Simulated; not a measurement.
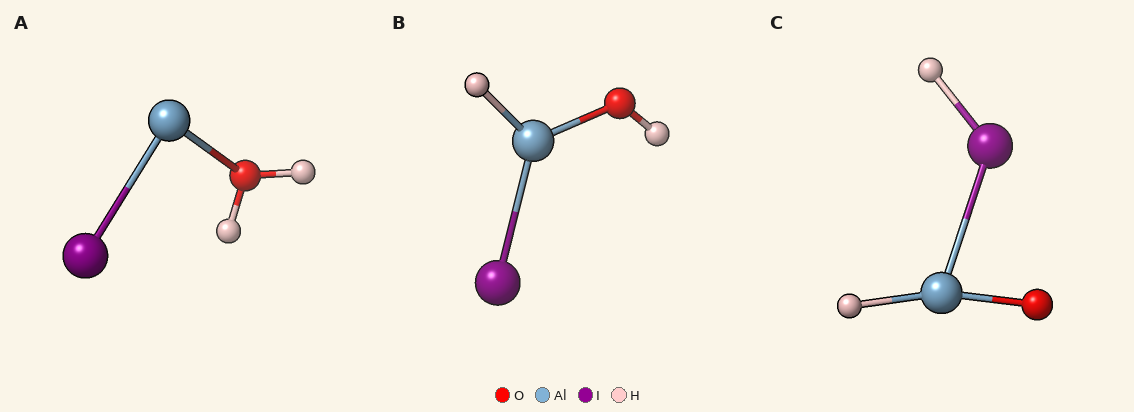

3 stationary structures of one formula. Geometries: PBE0-D4/def2-TZVP. Electronic energies: B3LYP-D4/def2-TZVPP, without zero-point energy. No frequency run is at hand to confirm each as a minimum.

### Rank them by energy, lowest first.

B is lowest (Cs); A lies 33.8 kcal/mol above it (C1), C lies 82.4 kcal/mol above it (Cs).

Cost: 3 timed runs behind this (B3LYP-D4/def2-TZVPP; inputs of 5 atoms) took 2 s of wall time each, on 2 threads of Arm Neoverse V1. The hosts were shared, so the times are rough. The program was a development build.
